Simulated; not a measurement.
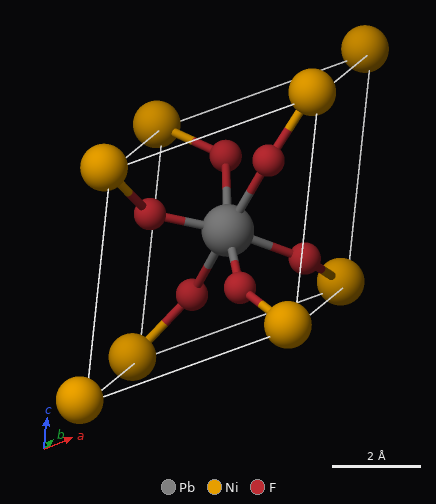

An orthographic ball-and-stick view of the structure, slightly off an axis. One cell (the run's own, in a reduced setting) is framed, with atoms on its boundary repeated.

```xyz
8
Lattice="5.1376 0.0908 -0.0119 2.4902 -4.5546 0.0688 2.5533 -1.4106 -4.6452" Properties=species:S:1:pos:R:3 pbc="T T T"
Pb    5.0085   -2.7406   -2.2655
Ni    5.0529   -0.0527   -0.1076
F     4.1021   -4.3540   -0.9497
F     6.5634   -3.0031   -1.0254
F     4.5895   -1.5242   -1.0899
F     6.1851   -1.6776   -3.5928
F     3.4174   -2.7910   -3.2197
F     5.9132   -4.5783   -3.6520
```

Level of theory: DFT, PAW plane waves, PBE+U. Settings were 420 eV cutoff, k-points about 0.37 Å⁻¹ apart, Fermi-Dirac smearing of 0.1 eV, U_eff = 1.01 eV on Ni d, collinear spins. The state is ferromagnetic. The pressure of the cell is 20 GPa.

> State the Bader charges by element.

Ni +1.46 e; Pb +2.47 e; F -0.69 to -0.62 e.

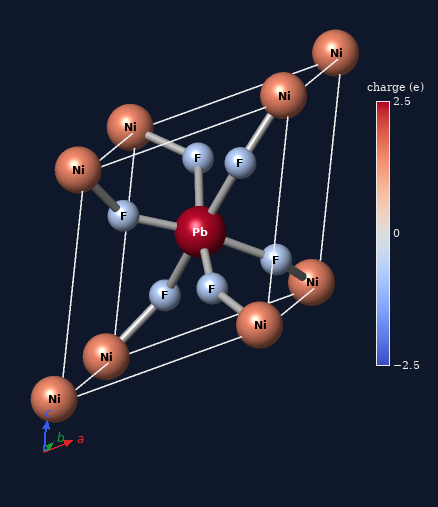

The atoms coloured by those charges.

The geometry is that of a known structure type with the cell strained and the atoms shaken on purpose, without relaxation. The program was used for an electronic-structure calculation on it.

At this level of theory the cell isn't at rest (compressed, at 20 GPa and forces up to 10.3 eV/Å), so its distances can differ from those at equilibrium, the more so the softer the solid, and its magnetic state may change on relaxation.

The run behind this (8 atoms in its input) took 93 s (wall time) on one thread (processor not recorded). The program was a development build.
